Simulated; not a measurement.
## Molecular dynamics, with input and output: GeSbH6 (part 1 of 4)

System: GeSbH6, multiplicity 2.
Method: UKS B3LYP-D4/def2-SVP.

It belongs to a series of runs on one base structure; here: dynamics from the highest image of the converged band.

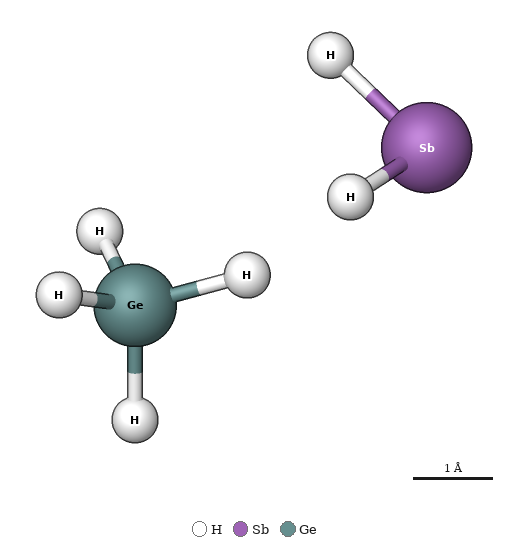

The structure as given in the input (ball-and-stick view, seen at a tilt). Sticks mark near contacts.

Input
```yaml
crystal:
  periodic: [false, false, false]
  atoms:
    - { symbol: H, position_ang: [-0.335495, -0.546125, -0.106543] }
    - { symbol: Sb, position_ang: [-2.190267, 1.765155, -1.134928] }
    - { symbol: Ge, position_ang: [0.868348, -1.226019, 0.576001] }
    - { symbol: H, position_ang: [-1.42643, 2.409791, 0.274406] }
    - { symbol: H, position_ang: [-0.716791, 1.952643, -2.017141] }
    - { symbol: H, position_ang: [0.682136, -1.177547, 2.104117] }
    - { symbol: H, position_ang: [2.161647, -0.484809, 0.189893] }
    - { symbol: H, position_ang: [0.956751, -2.692989, 0.114195] }
magnetization:
  spin_polarized: true
  initial_magnetization: 1
basis:
  gaussian: { orbitals: def2-SVP }
hamiltonian:
  xc: b3lyp
  dispersion: d4
md:
  timestep: 0.5
  n_steps: 137
  ensemble: nve
  temperature: 300.0
  initial_velocities: maxwell_boltzmann
  seed: 10254
```

Hardware: 2 threads of Intel Xeon (Sapphire Rapids), 16 GiB of memory available, shared host.

Run as:
```bash
dft run input.yaml --threads 2 --pin off --max-ram 3072MiB --backend cpu --events-out ev --progress --plain --runs-dir out
```

The program's output
```
Engine: dft, x86_64-unknown-linux-gnu
Functional definition: B3LYP
  parameter a0 = 0.2
  parameter ax = 0.72
  parameter ac = 0.81
  exchange = (1 - a0 - ax)*slater_x + ax*b88_x + a0*exact_x
  correlation = (1 - ac)*vwn_rpa_c + ac*lyp_c
1046 factors; integrals over basis functions are off by at most 3.7e-4 eV
mean field evaluation 1: about -63148.0201 eV, gradient 1.2e1 eV
mean field evaluation 2: about -63148.3509 eV, gradient 1.0e1 eV
mean field evaluation 4: about -63148.6097 eV, gradient 2.7e-1 eV
mean field evaluation 8: about -63148.6162 eV, gradient 8.7e-3 eV
mean field -63148.61617490 eV, -2320.6688407582 hartree, gradient 3.3e-5 eV, S^2 0.752599; 0 other end points of the search recorded, 0 dependent functions left out
the calculation of the forces begins
reference -63148.61646107 eV, -2320.6688512748 hartree; 31, 30 occupied and 57, 58 virtual orbitals, 1046 factors
md step     0: t =     0.00 fs  T =   300.0 K  F+E_penalty+E_count = -63148.79547940 eV  E_kin = 0.232668 eV  conserved = -63148.56281140 eV  (27 SCF iters)
these checks for a lower state are left out or cut short: starts, cluster_reference, orbital_swaps, neighbouring_geometries, increment
1046 factors; integrals over basis functions are off by at most 3.7e-4 eV
mean field evaluation 16: about -63148.6050 eV, gradient 9.7e-1 eV
mean field -63148.61218469 eV, -2320.6686941208 hartree, gradient 9.5e-6 eV, S^2 0.752630; 0 other end points of the search recorded, 0 dependent functions left out
the calculation of the forces begins
reference -63148.61247097 eV, -2320.6687046414 hartree; 31, 30 occupied and 57, 58 virtual orbitals, 1046 factors
md step     1: t =     0.50 fs  T =   295.1 K  F+E_penalty+E_count = -63148.79159562 eV  E_kin = 0.228854 eV  conserved = -63148.56274207 eV  (31 SCF iters, 3 dispersion substeps)
[... from here on the SCF iterations and repeated set-up lines of each step are left out, up to the last step ...]
md step     2: t =     1.00 fs  T =   281.2 K  F+E_penalty+E_count = -63148.78070768 eV  E_kin = 0.218076 eV  conserved = -63148.56263173 eV  (31 SCF iters, 3 dispersion substeps)
md step     3: t =     1.50 fs  T =   260.4 K  F+E_penalty+E_count = -63148.76442591 eV  E_kin = 0.201927 eV  conserved = -63148.56249934 eV  (32 SCF iters, 3 dispersion substeps)
md step     4: t =     2.00 fs  T =   235.2 K  F+E_penalty+E_count = -63148.74474868 eV  E_kin = 0.182387 eV  conserved = -63148.56236171 eV  (32 SCF iters, 3 dispersion substeps)
md step     5: t =     2.50 fs  T =   208.3 K  F+E_penalty+E_count = -63148.72379441 eV  E_kin = 0.161562 eV  conserved = -63148.56223226 eV  (32 SCF iters, 3 dispersion substeps)
md step     6: t =     3.00 fs  T =   182.4 K  F+E_penalty+E_count = -63148.70357778 eV  E_kin = 0.141456 eV  conserved = -63148.56212170 eV  (32 SCF iters, 3 dispersion substeps)
md step     7: t =     3.50 fs  T =   159.6 K  F+E_penalty+E_count = -63148.68583489 eV  E_kin = 0.123798 eV  conserved = -63148.56203724 eV  (33 SCF iters, 3 dispersion substeps)
md step     8: t =     4.00 fs  T =   141.7 K  F+E_penalty+E_count = -63148.67190305 eV  E_kin = 0.109921 eV  conserved = -63148.56198253 eV  (27 SCF iters, 3 dispersion substeps)
md step     9: t =     4.50 fs  T =   129.8 K  F+E_penalty+E_count = -63148.66265520 eV  E_kin = 0.100697 eV  conserved = -63148.56195815 eV  (26 SCF iters, 3 dispersion substeps)
md step    10: t =     5.00 fs  T =   124.5 K  F+E_penalty+E_count = -63148.65848508 eV  E_kin = 0.096523 eV  conserved = -63148.56196212 eV  (26 SCF iters, 3 dispersion substeps)
md step    11: t =     5.50 fs  T =   125.5 K  F+E_penalty+E_count = -63148.65933479 eV  E_kin = 0.097344 eV  conserved = -63148.56199080 eV  (26 SCF iters, 3 dispersion substeps)
md step    12: t =     6.00 fs  T =   132.4 K  F+E_penalty+E_count = -63148.66475068 eV  E_kin = 0.102711 eV  conserved = -63148.56203970 eV  (26 SCF iters, 3 dispersion substeps)
md step    13: t =     6.50 fs  T =   144.2 K  F+E_penalty+E_count = -63148.67395280 eV  E_kin = 0.111848 eV  conserved = -63148.56210491 eV  (26 SCF iters, 3 dispersion substeps)
md step    14: t =     7.00 fs  T =   159.5 K  F+E_penalty+E_count = -63148.68590219 eV  E_kin = 0.123719 eV  conserved = -63148.56218294 eV  (32 SCF iters, 3 dispersion substeps)
md step    15: t =     7.50 fs  T =   176.8 K  F+E_penalty+E_count = -63148.69936163 eV  E_kin = 0.137091 eV  conserved = -63148.56227096 eV  (32 SCF iters, 3 dispersion substeps)
md step    16: t =     8.00 fs  T =   194.2 K  F+E_penalty+E_count = -63148.71294991 eV  E_kin = 0.150584 eV  conserved = -63148.56236569 eV  (31 SCF iters, 3 dispersion substeps)
md step    17: t =     8.50 fs  T =   209.8 K  F+E_penalty+E_count = -63148.72520233 eV  E_kin = 0.162740 eV  conserved = -63148.56246228 eV  (31 SCF iters, 3 dispersion substeps)
md step    18: t =     9.00 fs  T =   221.9 K  F+E_penalty+E_count = -63148.73465532 eV  E_kin = 0.172102 eV  conserved = -63148.56255338 eV  (27 SCF iters, 3 dispersion substeps)
md step    19: t =     9.50 fs  T =   228.7 K  F+E_penalty+E_count = -63148.73997250 eV  E_kin = 0.177344 eV  conserved = -63148.56262807 eV  (31 SCF iters, 3 dispersion substeps)
md step    20: t =    10.00 fs  T =   228.8 K  F+E_penalty+E_count = -63148.74012320 eV  E_kin = 0.177452 eV  conserved = -63148.56267096 eV  (31 SCF iters, 3 dispersion substeps)
md step    21: t =    10.50 fs  T =   221.7 K  F+E_penalty+E_count = -63148.73461044 eV  E_kin = 0.171944 eV  conserved = -63148.56266610 eV  (31 SCF iters, 3 dispersion substeps)
md step    22: t =    11.00 fs  T =   207.7 K  F+E_penalty+E_count = -63148.72370748 eV  E_kin = 0.161107 eV  conserved = -63148.56260059 eV  (26 SCF iters, 3 dispersion substeps)
md step    23: t =    11.50 fs  T =   188.5 K  F+E_penalty+E_count = -63148.70863622 eV  E_kin = 0.146165 eV  conserved = -63148.56247161 eV  (26 SCF iters, 3 dispersion substeps)
md step    24: t =    12.00 fs  T =   166.7 K  F+E_penalty+E_count = -63148.69158708 eV  E_kin = 0.129295 eV  conserved = -63148.56229173 eV  (26 SCF iters, 3 dispersion substeps)
md step    25: t =    12.50 fs  T =   146.2 K  F+E_penalty+E_count = -63148.67549460 eV  E_kin = 0.113401 eV  conserved = -63148.56209314 eV  (26 SCF iters, 3 dispersion substeps)
md step    26: t =    13.00 fs  T =   131.0 K  F+E_penalty+E_count = -63148.66353122 eV  E_kin = 0.101610 eV  conserved = -63148.56192139 eV  (26 SCF iters, 3 dispersion substeps)
md step    27: t =    13.50 fs  T =   124.5 K  F+E_penalty+E_count = -63148.65840238 eV  E_kin = 0.096579 eV  conserved = -63148.56182355 eV  (26 SCF iters, 3 dispersion substeps)
md step    28: t =    14.00 fs  T =   128.7 K  F+E_penalty+E_count = -63148.66163436 eV  E_kin = 0.099804 eV  conserved = -63148.56183064 eV  (24 SCF iters, 3 dispersion substeps)
md step    29: t =    14.50 fs  T =   143.3 K  F+E_penalty+E_count = -63148.67310894 eV  E_kin = 0.111164 eV  conserved = -63148.56194516 eV  (24 SCF iters, 3 dispersion substeps)
md step    30: t =    15.00 fs  T =   166.2 K  F+E_penalty+E_count = -63148.69103279 eV  E_kin = 0.128895 eV  conserved = -63148.56213825 eV  (26 SCF iters, 3 dispersion substeps)
md step    31: t =    15.50 fs  T =   193.4 K  F+E_penalty+E_count = -63148.71237055 eV  E_kin = 0.150009 eV  conserved = -63148.56236123 eV  (26 SCF iters, 3 dispersion substeps)
md step    32: t =    16.00 fs  T =   220.5 K  F+E_penalty+E_count = -63148.73358193 eV  E_kin = 0.171019 eV  conserved = -63148.56256318 eV  (26 SCF iters, 3 dispersion substeps)
md step    33: t =    16.50 fs  T =   243.3 K  F+E_penalty+E_count = -63148.75140542 eV  E_kin = 0.188700 eV  conserved = -63148.56270541 eV  (26 SCF iters, 3 dispersion substeps)
md step    34: t =    17.00 fs  T =   258.8 K  F+E_penalty+E_count = -63148.76345904 eV  E_kin = 0.200688 eV  conserved = -63148.56277097 eV  (26 SCF iters, 3 dispersion substeps)
md step    35: t =    17.50 fs  T =   265.3 K  F+E_penalty+E_count = -63148.76853003 eV  E_kin = 0.205768 eV  conserved = -63148.56276212 eV  (31 SCF iters, 3 dispersion substeps)
md step    36: t =    18.00 fs  T =   262.9 K  F+E_penalty+E_count = -63148.76656261 eV  E_kin = 0.203868 eV  conserved = -63148.56269509 eV  (31 SCF iters, 3 dispersion substeps)
md step    37: t =    18.50 fs  T =   252.5 K  F+E_penalty+E_count = -63148.75842641 eV  E_kin = 0.195834 eV  conserved = -63148.56259236 eV  (31 SCF iters, 3 dispersion substeps)
md step    38: t =    19.00 fs  T =   236.1 K  F+E_penalty+E_count = -63148.74558225 eV  E_kin = 0.183106 eV  conserved = -63148.56247595 eV  (27 SCF iters, 3 dispersion substeps)
md step    39: t =    19.50 fs  T =   215.8 K  F+E_penalty+E_count = -63148.72974644 eV  E_kin = 0.167383 eV  conserved = -63148.56236357 eV  (31 SCF iters, 3 dispersion substeps)
md step    40: t =    20.00 fs  T =   193.9 K  F+E_penalty+E_count = -63148.71261738 eV  E_kin = 0.150352 eV  conserved = -63148.56226553 eV  (32 SCF iters, 3 dispersion substeps)
md step    41: t =    20.50 fs  T =   172.1 K  F+E_penalty+E_count = -63148.69569766 eV  E_kin = 0.133510 eV  conserved = -63148.56218719 eV  (32 SCF iters, 3 dispersion substeps)
md step    42: t =    21.00 fs  T =   152.2 K  F+E_penalty+E_count = -63148.68020388 eV  E_kin = 0.118075 eV  conserved = -63148.56212908 eV  (32 SCF iters, 3 dispersion substeps)
md step    43: t =    21.50 fs  T =   135.3 K  F+E_penalty+E_count = -63148.66704922 eV  E_kin = 0.104960 eV  conserved = -63148.56208896 eV  (26 SCF iters, 3 dispersion substeps)
md step    44: t =    22.00 fs  T =   122.2 K  F+E_penalty+E_count = -63148.65686885 eV  E_kin = 0.094805 eV  conserved = -63148.56206390 eV  (26 SCF iters, 3 dispersion substeps)
md step    45: t =    22.50 fs  T =   113.5 K  F+E_penalty+E_count = -63148.65006021 eV  E_kin = 0.088009 eV  conserved = -63148.56205147 eV  (27 SCF iters, 3 dispersion substeps)
md step    46: t =    23.00 fs  T =   109.3 K  F+E_penalty+E_count = -63148.64681724 eV  E_kin = 0.084767 eV  conserved = -63148.56205062 eV  (26 SCF iters, 3 dispersion substeps)
md step    47: t =    23.50 fs  T =   109.7 K  F+E_penalty+E_count = -63148.64714622 eV  E_kin = 0.085084 eV  conserved = -63148.56206180 eV  (26 SCF iters, 3 dispersion substeps)
md step    48: t =    24.00 fs  T =   114.5 K  F+E_penalty+E_count = -63148.65085981 eV  E_kin = 0.088773 eV  conserved = -63148.56208664 eV  (26 SCF iters, 3 dispersion substeps)
md step    49: t =    24.50 fs  T =   123.0 K  F+E_penalty+E_count = -63148.65755459 eV  E_kin = 0.095427 eV  conserved = -63148.56212759 eV  (26 SCF iters, 3 dispersion substeps)
md step    50: t =    25.00 fs  T =   134.6 K  F+E_penalty+E_count = -63148.66658089 eV  E_kin = 0.104395 eV  conserved = -63148.56218605 eV  (32 SCF iters, 3 dispersion substeps)
md step    51: t =    25.50 fs  T =   148.0 K  F+E_penalty+E_count = -63148.67702295 eV  E_kin = 0.114761 eV  conserved = -63148.56226241 eV  (32 SCF iters, 3 dispersion substeps)
md step    52: t =    26.00 fs  T =   161.6 K  F+E_penalty+E_count = -63148.68770309 eV  E_kin = 0.125349 eV  conserved = -63148.56235410 eV  (31 SCF iters, 3 dispersion substeps)
md step    53: t =    26.50 fs  T =   173.8 K  F+E_penalty+E_count = -63148.69723094 eV  E_kin = 0.134777 eV  conserved = -63148.56245410 eV  (31 SCF iters, 3 dispersion substeps)
md step    54: t =    27.00 fs  T =   182.5 K  F+E_penalty+E_count = -63148.70411675 eV  E_kin = 0.141565 eV  conserved = -63148.56255176 eV  (32 SCF iters, 3 dispersion substeps)
md step    55: t =    27.50 fs  T =   186.1 K  F+E_penalty+E_count = -63148.70695298 eV  E_kin = 0.144322 eV  conserved = -63148.56263049 eV  (26 SCF iters, 3 dispersion substeps)
md step    56: t =    28.00 fs  T =   183.1 K  F+E_penalty+E_count = -63148.70466796 eV  E_kin = 0.141997 eV  conserved = -63148.56267098 eV  (26 SCF iters, 3 dispersion substeps)
md step    57: t =    28.50 fs  T =   173.0 K  F+E_penalty+E_count = -63148.69681763 eV  E_kin = 0.134163 eV  conserved = -63148.56265479 eV  (26 SCF iters, 3 dispersion substeps)
md step    58: t =    29.00 fs  T =   156.4 K  F+E_penalty+E_count = -63148.68385396 eV  E_kin = 0.121283 eV  conserved = -63148.56257083 eV  (26 SCF iters, 3 dispersion substeps)
md step    59: t =    29.50 fs  T =   135.2 K  F+E_penalty+E_count = -63148.66727393 eV  E_kin = 0.104851 eV  conserved = -63148.56242263 eV  (26 SCF iters, 3 dispersion substeps)
md step    60: t =    30.00 fs  T =   112.6 K  F+E_penalty+E_count = -63148.64954388 eV  E_kin = 0.087312 eV  conserved = -63148.56223193 eV  (26 SCF iters, 3 dispersion substeps)
md step    61: t =    30.50 fs  T =    92.4 K  F+E_penalty+E_count = -63148.63373867 eV  E_kin = 0.071700 eV  conserved = -63148.56203917 eV  (27 SCF iters, 3 dispersion substeps)
md step    62: t =    31.00 fs  T =    78.7 K  F+E_penalty+E_count = -63148.62291629 eV  E_kin = 0.061023 eV  conserved = -63148.56189285 eV  (27 SCF iters, 3 dispersion substeps)
md step    63: t =    31.50 fs  T =    74.2 K  F+E_penalty+E_count = -63148.61937930 eV  E_kin = 0.057546 eV  conserved = -63148.56183344 eV  (25 SCF iters, 3 dispersion substeps)
md step    64: t =    32.00 fs  T =    80.2 K  F+E_penalty+E_count = -63148.62406224 eV  E_kin = 0.062184 eV  conserved = -63148.56187815 eV  (25 SCF iters, 3 dispersion substeps)
md step    65: t =    32.50 fs  T =    95.7 K  F+E_penalty+E_count = -63148.63627263 eV  E_kin = 0.074259 eV  conserved = -63148.56201384 eV  (27 SCF iters, 3 dispersion substeps)
md step    66: t =    33.00 fs  T =   118.2 K  F+E_penalty+E_count = -63148.65388689 eV  E_kin = 0.091684 eV  conserved = -63148.56220270 eV  (26 SCF iters, 3 dispersion substeps)
md step    67: t =    33.50 fs  T =   143.8 K  F+E_penalty+E_count = -63148.67391732 eV  E_kin = 0.111519 eV  conserved = -63148.56239793 eV  (26 SCF iters, 3 dispersion substeps)
md step    68: t =    34.00 fs  T =   168.5 K  F+E_penalty+E_count = -63148.69322758 eV  E_kin = 0.130669 eV  conserved = -63148.56255891 eV  (26 SCF iters, 3 dispersion substeps)
md step    69: t =    34.50 fs  T =   188.9 K  F+E_penalty+E_count = -63148.70915996 eV  E_kin = 0.146498 eV  conserved = -63148.56266195 eV  (26 SCF iters, 3 dispersion substeps)
md step    70: t =    35.00 fs  T =   202.7 K  F+E_penalty+E_count = -63148.71991785 eV  E_kin = 0.157216 eV  conserved = -63148.56270201 eV  (26 SCF iters, 3 dispersion substeps)
md step    71: t =    35.50 fs  T =   208.9 K  F+E_penalty+E_count = -63148.72467282 eV  E_kin = 0.161986 eV  conserved = -63148.56268720 eV  (26 SCF iters, 3 dispersion substeps)
md step    72: t =    36.00 fs  T =   207.4 K  F+E_penalty+E_count = -63148.72346199 eV  E_kin = 0.160829 eV  conserved = -63148.56263252 eV  (26 SCF iters, 3 dispersion substeps)
md step    73: t =    36.50 fs  T =   199.1 K  F+E_penalty+E_count = -63148.71697381 eV  E_kin = 0.154420 eV  conserved = -63148.56255372 eV  (26 SCF iters, 3 dispersion substeps)
md step    74: t =    37.00 fs  T =   185.5 K  F+E_penalty+E_count = -63148.70631287 eV  E_kin = 0.143849 eV  conserved = -63148.56246397 eV  (28 SCF iters, 3 dispersion substeps)
md step    75: t =    37.50 fs  T =   168.2 K  F+E_penalty+E_count = -63148.69279767 eV  E_kin = 0.130425 eV  conserved = -63148.56237245 eV  (27 SCF iters, 3 dispersion substeps)
md step    76: t =    38.00 fs  T =   149.0 K  F+E_penalty+E_count = -63148.67781165 eV  E_kin = 0.115527 eV  conserved = -63148.56228476 eV  (27 SCF iters, 3 dispersion substeps)
md step    77: t =    38.50 fs  T =   129.6 K  F+E_penalty+E_count = -63148.66270357 eV  E_kin = 0.100499 eV  conserved = -63148.56220468 eV  (28 SCF iters, 3 dispersion substeps)
md step    78: t =    39.00 fs  T =   111.6 K  F+E_penalty+E_count = -63148.64872112 eV  E_kin = 0.086586 eV  conserved = -63148.56213485 eV  (28 SCF iters, 3 dispersion substeps)
md step    79: t =    39.50 fs  T =    96.6 K  F+E_penalty+E_count = -63148.63696322 eV  E_kin = 0.074886 eV  conserved = -63148.56207732 eV  (26 SCF iters, 3 dispersion substeps)
md step    80: t =    40.00 fs  T =    85.5 K  F+E_penalty+E_count = -63148.62833959 eV  E_kin = 0.066305 eV  conserved = -63148.56203451 eV  (26 SCF iters, 3 dispersion substeps)
md step    81: t =    40.50 fs  T =    79.3 K  F+E_penalty+E_count = -63148.62352916 eV  E_kin = 0.061520 eV  conserved = -63148.56200909 eV  (25 SCF iters, 3 dispersion substeps)
md step    82: t =    41.00 fs  T =    78.6 K  F+E_penalty+E_count = -63148.62293602 eV  E_kin = 0.060933 eV  conserved = -63148.56200351 eV  (25 SCF iters, 3 dispersion substeps)
md step    83: t =    41.50 fs  T =    83.3 K  F+E_penalty+E_count = -63148.62664584 eV  E_kin = 0.064625 eV  conserved = -63148.56202059 eV  (26 SCF iters, 3 dispersion substeps)
```

Run time: the B3LYP-D4/def2-SVP dynamics run behind this (8 atoms in its input) took 6.8 min on 2 threads of Intel Xeon Platinum 8488C (Sapphire Rapids). The machine was shared, and the program was a development build.
